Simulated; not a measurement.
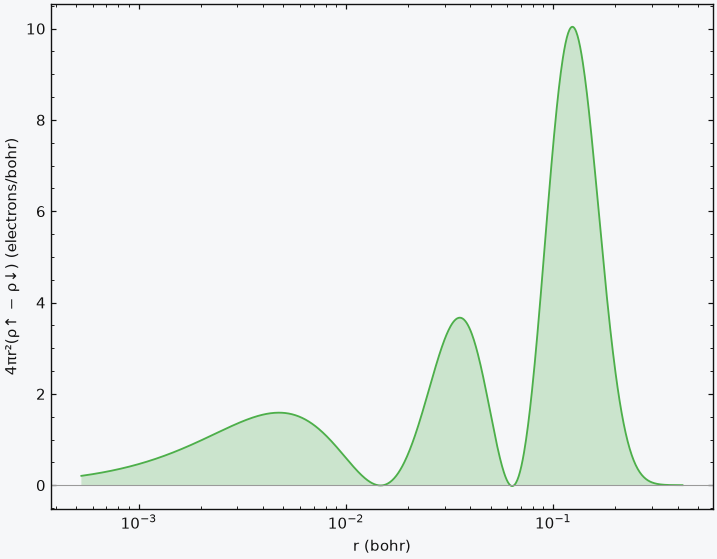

The americium ion Am⁸⁴⁺; electrons: [Ne] 3s1 (high spin). Theory: scalar-relativistic Kohn-Sham, r2SCAN, spin-polarised, spherical densities, finite nucleus (computed with the in-house radial solver).

The plot shows the radial spin density.

Describe it and give its main numbers.

Answer. The curve integrates to 1 unpaired electron, held by 3s (+1). Its largest value, 10.0 electrons/bohr, lies near r = 0.12 bohr. Regions of the opposite sign are negligible.

Time and hardware: the run behind this took 0.1 s on one thread (processor not recorded).
